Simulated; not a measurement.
# Single-point calculation, with input and output: MoS$_{2}$

- system: MoS$_{2}$ (slab, 6 atoms in the cell)
- method: DFT, PBE, dispersion d3bj, plane waves, PAW, PAW set soft_1, no spin polarisation

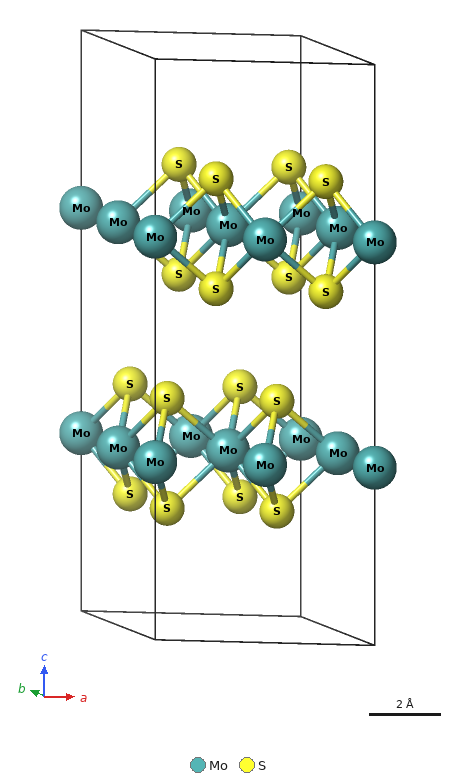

Fig. 1: The structure (ball-and-stick view of the 2 × 2 repeat of the cell, with the vacuum cut short, seen slightly off an axis). Near neighbours in the crystal (not all of them lie inside the picture): Mo has 6 S at 2.40 Å; S has 3 Mo at 2.40 Å.

Input:
```yaml
crystal:
  lattice:
    - [3.1540350539, 0.0, 0.0]
    - [-1.5770175269, 2.7314744811, 0.0]
    - [0.0, 0.0, 23.769827584]
  atoms:
    - { symbol: Mo, position: [0.0, 0.0, 0.2552587676] }
    - { symbol: S, position: [0.3333333333, 0.6666666667, 0.3212019004] }
    - { symbol: S, position: [0.3333333333, 0.6666666667, 0.1893156349] }
    - { symbol: Mo, position: [1.0, 2.0, 0.5255557973] }
    - { symbol: S, position: [0.6666666667, 1.3333333333, 0.5914989301] }
    - { symbol: S, position: [0.6666666667, 1.3333333333, 0.4596126646] }
basis:
  xc_grid: 1
kpoints:
  mp_grid: { grid: [9, 9, 1] }
hamiltonian:
  xc: pbe
  pseudopotentials: { kind: paw, paw: { folder: soft_1 } }
  dispersion: d3bj
scf:
  occupations: { method: gaussian, width: 0.05 }
output:
  forces: true
  eigenvalues: true
efield:
  axis: 3
  dipole_correction: true
  ramp_width: 0.04
```

Launched with:
```bash
dft run input.yaml --threads 2 --pin off --max-ram 6144MiB --backend cpu --events-out ev --progress --plain --runs-dir out
```

Output:
```
Engine: dft, aarch64-unknown-linux-gnu
Pseudopotentials: kind: paw
Pseudopotential: Mo, paw, valence charge 14, recommended cutoff 420 eV (normal), [file]
Pseudopotential: S, paw, valence charge 6, recommended cutoff 420 eV (normal), [file]
Functional definition: PBE
  parameter kappa = 0.804
  parameter beta = 0.06672455060314922
  exchange = pbe_x(kappa = kappa, mu = beta*pi^2/3)
  correlation = pbe_c(beta = beta)
Crystal: 6 atoms, lattice volume = 204.781 Å³
Basis set: ecut = 420 eV, 3943 PW (Γ)
Bands: 32, of which v1, the nominal top of the filled ones, is band 26 counted from 1 (25 counted from 0)
Symmetry: 6 space group operations
k-points: 12 of 81 (time reversal used)
Non-local potential: Mo, projectors of the file, l = 0: 3, l = 1: 2, l = 2: 2, l = 3: 1
Non-local potential: S, projectors of the file, l = 0: 2, l = 1: 2, l = 2: 1
PAW form: soft (Blöchl's): semilocal exchange-correlation on the pseudo side does not see the compensation charge
PAW one-centre angular grid: Mo, 590 points (default); XC on 64 Gauss nodes
PAW one-centre angular grid: S, 110 points (default); XC on 64 Gauss nodes
Initial density: superposition of atomic densities (neutral atoms: chi_scale 0, normalization atom)
Initial wavefunctions: pseudopotential atomic-orbital guess
Functional: x = pbe(κ = 0.804, μ = 0.2195149727645171), c = pbe(β = 0.06672455060314922)
SCF iter   1: F=—  HF=-13530.717167 eV  |F-HF|=—  |Δ(HF+E_count)|=         —  Δρ=6.38e-2  dr2=1.28e1  ethr=3.10e-3  p=0.000 e·Å  D=2.03e-9 V/Å  ΔV_dip=-0.00 eV  dr2_dipole=1.26e-7  V_vac-E_F(+/−)=5.15/5.15 eV  ⟨swp⟩=10.9  Hψ=2389  notcnv=0
efield: sawtooth ramp at fractional position 0.8704 (placed from the atoms, in the widest stretch of the axis that holds none; the zero of the levels goes with the place), width 0.0400; the density the first Hamiltonian is built on has a dipole p = 0.000 e·Å; the dipole correction subtracts the counter field D = 2.03e-9 V/Å, which shifts the + side's vacuum level by -0.00 eV against the − side's; the planar-averaged density in the ramp window peaks in size at 2.5e-7 e/Å³
preconditioner: auto → none  [insulator: Δε(μ)=1.500 eV  Ē_g=8.634 eV  σ=0.050 eV  W_gap=1.00  n_scr=16 (ndim 8)  ℏωp=15.6 eV  f_vac=0.453  D(μ)=0.00/eV (n_scr^D=0)  ε∞_Penn≈4.3]
SCF iter   2: F=—  HF=-13533.894457 eV  |F-HF|=—  |Δ(HF+E_count)|=    3.18e0  Δρ=9.14e-2  dr2=4.87e1  ethr=3.10e-3  p=-0.000 e·Å  D=-2.36e-4 V/Å  ΔV_dip=0.01 eV  dr2_dipole=2.29e-5  V_vac-E_F(+/−)=7.57/7.57 eV  ⟨swp⟩=4.8  Hψ=1155  notcnv=0  defer=22  recentre
preconditioner: auto → LDOS  [insulator: Δε(μ)=0.089 eV  Ē_g=7.138 eV  σ=0.050 eV  W_gap=0.79  n_scr=16 (ndim 8)  ℏωp=15.6 eV  f_vac=0.459  D(μ)=1.11/eV (n_scr^D=6)  ε∞_Penn≈5.8  β→1.0]
SCF iter   3: F=—  HF=-13528.554146 eV  |F-HF|=—  |Δ(HF+E_count)|=    5.34e0  Δρ=3.40e-2  dr2=4.06e0  ethr=3.10e-3  p=-0.001 e·Å  D=-7.51e-4 V/Å  ΔV_dip=0.02 eV  dr2_dipole=3.82e-5  V_vac-E_F(+/−)=4.74/4.72 eV  ⟨swp⟩=4.6  Hψ=1131  notcnv=0  defer=15
SCF iter   4: F=—  HF=-13527.914610 eV  |F-HF|=—  |Δ(HF+E_count)|=   6.40e-1  Δρ=7.30e-3  dr2=8.47e-1  ethr=3.10e-3  p=0.007 e·Å  D=5.76e-3 V/Å  ΔV_dip=-0.14 eV  dr2_dipole=2.27e-3  V_vac-E_F(+/−)=5.41/5.55 eV  ⟨swp⟩=3.8  Hψ=844  notcnv=0  defer=22
SCF iter   5: F=—  HF=-13527.939320 eV  |F-HF|=—  |Δ(HF+E_count)|=   2.47e-2  Δρ=7.64e-3  dr2=1.12e0  ethr=1.63e-3  p=-0.007 e·Å  D=-6.61e-3 V/Å  ΔV_dip=0.16 eV  dr2_dipole=3.33e-3  V_vac-E_F(+/−)=4.62/4.47 eV  ⟨swp⟩=3.7  Hψ=759  notcnv=0  defer=22
SCF iter   6: F=—  HF=-13527.847060 eV  |F-HF|=—  |Δ(HF+E_count)|=   9.23e-2  Δρ=2.42e-3  dr2=1.07e-1  ethr=1.63e-3  p=-0.001 e·Å  D=-1.23e-3 V/Å  ΔV_dip=0.03 eV  dr2_dipole=1.44e-4  V_vac-E_F(+/−)=4.82/4.79 eV  ⟨swp⟩=2.9  Hψ=503  notcnv=0  defer=22
SCF iter   7: F=—  HF=-13527.837733 eV  |F-HF|=—  |Δ(HF+E_count)|=   9.33e-3  Δρ=5.83e-4  dr2=2.56e-3  ethr=2.06e-4  p=-0.003 e·Å  D=-2.82e-3 V/Å  ΔV_dip=0.07 eV  dr2_dipole=6.36e-4  V_vac-E_F(+/−)=4.93/4.86 eV  ⟨swp⟩=3.1  Hψ=615  notcnv=0  defer=18
SCF iter   8: F=—  HF=-13527.837481 eV  |F-HF|=—  |Δ(HF+E_count)|=   2.53e-4  Δρ=3.37e-4  dr2=7.11e-4  ethr=4.93e-6  p=0.002 e·Å  D=2.16e-3 V/Å  ΔV_dip=-0.05 eV  dr2_dipole=3.39e-4  V_vac-E_F(+/−)=4.88/4.93 eV  ⟨swp⟩=2.9  Hψ=641  notcnv=0  defer=18
SCF iter   9: F=—  HF=-13527.837455 eV  |F-HF|=—  |Δ(HF+E_count)|=   2.58e-5  Δρ=2.31e-4  dr2=2.10e-4  ethr=1.37e-6  p=-0.000 e·Å  D=-4.21e-5 V/Å  ΔV_dip=0.00 eV  dr2_dipole=2.03e-7  V_vac-E_F(+/−)=4.90/4.90 eV  ⟨swp⟩=2.0  Hψ=513  notcnv=0  defer=18
SCF iter  10: F=—  HF=-13527.837442 eV  |F-HF|=—  |Δ(HF+E_count)|=   1.33e-5  Δρ=1.08e-4  dr2=2.39e-5  ethr=4.04e-7  p=0.000 e·Å  D=5.66e-5 V/Å  ΔV_dip=-0.00 eV  dr2_dipole=4.36e-7  V_vac-E_F(+/−)=4.89/4.89 eV  ⟨swp⟩=2.0  Hψ=491  notcnv=0  defer=18
SCF iter  11: F=—  HF=-13527.837348 eV  |F-HF|=—  |Δ(HF+E_count)|=   9.40e-5  Δρ=6.17e-5  dr2=3.52e-6  ethr=4.61e-8  p=0.000 e·Å  D=1.51e-5 V/Å  ΔV_dip=-0.00 eV  dr2_dipole=2.64e-8  V_vac-E_F(+/−)=4.89/4.89 eV  ⟨swp⟩=2.2  Hψ=539  notcnv=0  defer=18
SCF iter  12: F=—  HF=-13527.837351 eV  |F-HF|=—  |Δ(HF+E_count)|=   3.74e-6  Δρ=2.18e-5  dr2=3.37e-7  ethr=6.77e-9  p=0.000 e·Å  D=9.65e-6 V/Å  ΔV_dip=-0.00 eV  dr2_dipole=5.51e-9  V_vac-E_F(+/−)=4.89/4.89 eV  ⟨swp⟩=2.3  Hψ=614  notcnv=0  defer=18
SCF iter  13: F=—  HF=-13527.837352 eV  |F-HF|=—  |Δ(HF+E_count)|=   8.32e-7  Δρ=6.93e-6  dr2=4.03e-7  ethr=1.92e-10  p=-0.000 e·Å  D=-8.53e-6 V/Å  ΔV_dip=0.00 eV  dr2_dipole=3.34e-9  V_vac-E_F(+/−)=4.89/4.89 eV  ⟨swp⟩=15.5  Hψ=2195  notcnv=0
SCF iter  14: F=-13527.837352 eV  HF=-13527.837352 eV  |F-HF|=1.97e-8  |Δ(HF+E_count)|=   8.77e-9  Δρ=1.70e-6  dr2=2.28e-8  ethr=1.92e-10  p=-0.000 e·Å  D=-3.49e-6 V/Å  ΔV_dip=0.00 eV  dr2_dipole=5.58e-10  V_vac-E_F(+/−)=4.89/4.89 eV  ⟨swp⟩=4.0  Hψ=1613  notcnv=0
SCF 1 converged in 14 iterations: F = -13527.837352 eV  dr2 = 2.28e-8
  greatest PAW one-centre occupation: 0.999 electrons in one spin orbital (limit 2), on the Mo atom at site 3 (counted from 0), in its partial waves of l = 0
```

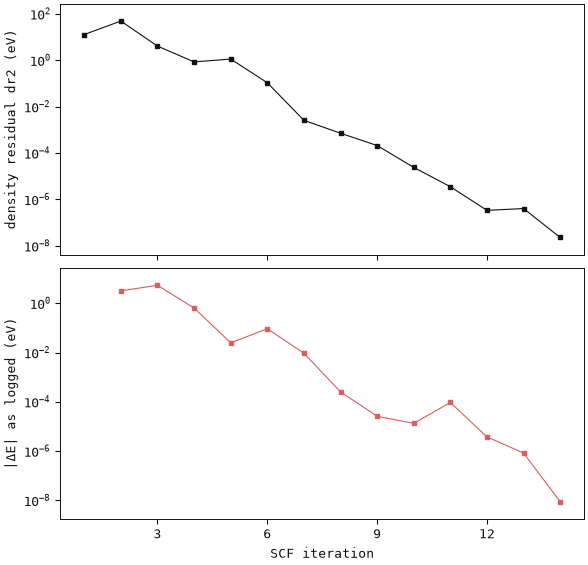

Fig. 2: Convergence of the self-consistent field: density residual dr2 and size of the energy change against the SCF iteration. The residual comes down, with one marked jump up, by a factor of about 4, at step 2.

```
SCF converged after 14 iterations
Free energy (F): -13527.837352 eV
Harris-Foulkes:  -13527.837352 eV  (|F-HF|=1.97e-8)
Internal energy: -13527.837352 eV  (E = F + TS)
E sigma→0 (E₀):  -13527.837352 eV
Fermi energy:    3.555106 eV
Dipole field:    D = 0.000028 V/Å  (p = 0.000032 e·Å, saw-weighted, corrected)
Work function:   Φ+ = 4.8910 eV   Φ− = 4.8917 eV
Levels:          The Fermi level and band energies are counted from a zero that moves with the ramp; work functions are not
--- Per-component energies (eV) ---
  E_band       = -712.813804
  E_kinetic    = 1269.154833
  E_local      = -32334.887037  (includes V_loc(G=0)·N_el)
  E_nonlocal   = 433.693209
  E_hartree    = 15523.984494
  E_xc         = -709.096009
  E_vxc        = -771.706080  (∫ρ·V_xc dr)
  E_paw        = -8857.224912  (= ΣΔE_a)
  E_vpaw       = -357.045289  (= ΣTr[D̂ρ^β])
  E_aug_tail   = 0.000089  (compensation charges beyond the density's cutoff)
  E_efield     = 0.000000  (sawtooth field / dipole correction)
  E_vefield    = 0.000000  (∫n·V_field dr)
  E_ewald      = 11148.718657
  E_disp       = -2.180675  (pairwise vdW)
  E_smearing   = -0.000000  (= −TS)
  E_closure    = 0.000000  (closes the sum)
  Σ components = -13527.837352   (vs F -13527.837352, Δ=0.00e0)
--- Forces (eV/Å), atoms counted from 1 ---
  atom   1  Mo    -0.00000000     0.00000000     0.05396129
  atom   2  S      0.00000000    -0.00000000     0.02824313
  atom   3  S      0.00000000    -0.00000000     0.00590744
  atom   4  Mo     0.00000000     0.00000000    -0.05399920
  atom   5  S     -0.00000000    -0.00000000    -0.00570217
  atom   6  S      0.00000000     0.00000000    -0.02820458
  max |Σ_I F_I| component: 2.06e-4 eV/Å
--- Band table (eV; the first three rows and the last of 12) ---
  k-point 0: bands = ["-58.3128", "-58.3127", "-32.4671", "-32.4671", "-32.2252", "-32.2252", "-32.2251", "-32.2251", "-11.6952", "-11.6137", "-10.4108", "-10.2774", "-3.3622", "-2.9987", "-0.0543", "-0.0543", "-0.0496", "-0.0496", "0.2429", "1.0709", "1.0709", "1.0740", "1.0740", "1.0800", "2.2700", "2.8164", "5.3337", "5.3337", "5.3798", "5.3798", "5.5814", "5.5814"]
  k-point 1: bands = ["-58.3079", "-58.3078", "-32.4575", "-32.4574", "-32.2741", "-32.2740", "-32.2363", "-32.2362", "-11.5078", "-11.4271", "-10.3289", "-10.2027", "-3.1529", "-2.7923", "-0.4536", "-0.4468", "-0.2292", "0.1391", "0.1461", "0.1985", "0.7818", "0.7924", "1.2580", "1.6131", "2.2234", "2.6318", "5.0787", "5.1535", "5.1634", "5.2824", "5.3642", "5.4160"]
  k-point 2: bands = ["-58.2954", "-58.2953", "-32.4330", "-32.4329", "-32.3962", "-32.3961", "-32.2643", "-32.2642", "-10.9964", "-10.9202", "-10.1061", "-10.0009", "-2.7283", "-2.4174", "-1.1967", "-1.1728", "-0.9982", "-0.7429", "0.1990", "0.2160", "0.6417", "0.6566", "1.0615", "1.4629", "1.8538", "2.0208", "4.5311", "4.8766", "4.9793", "5.0414", "5.2733", "5.5504"]
  k-point 11: bands = ["-58.2653", "-58.2652", "-32.5311", "-32.5310", "-32.4852", "-32.4851", "-32.3739", "-32.3738", "-9.4152", "-9.4152", "-9.3814", "-9.3813", "-2.9680", "-2.9679", "-2.1761", "-2.0909", "-1.6171", "-1.6170", "-1.0304", "-1.0303", "-0.4753", "-0.3280", "0.3041", "0.3042", "2.5242", "2.5243", "4.2950", "4.3027", "5.5090", "5.5090", "6.1745", "6.1746"]
```

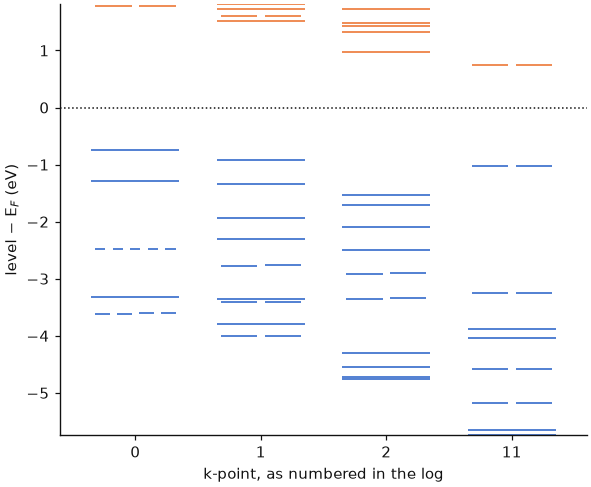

Fig. 3: Kohn–Sham levels near the Fermi level (dotted) at the few k-points that the log prints; levels within 0.02 eV of each other stand side by side. Among these points the highest filled and lowest empty levels are 1.48 eV apart, which is the gap on the mesh.

Summary:

- outcome: converged
- electrons treated: 52
- free energy: −13527.8374 eV
- Fermi energy: 3.555 eV
- gap on the k-point mesh: 1.48 eV
- largest force (length of the vector): 0.054 eV/Å
- hardware: 2 threads of Arm Neoverse N1, 98 GiB of memory available, shared host
- wall time: 11 s (CPU time 22 s)
- peak memory: 0.4 GiB

Notes:

Settings chosen away from the usual ones: basis.xc_grid set to 1; basis.ecutwfc removed.
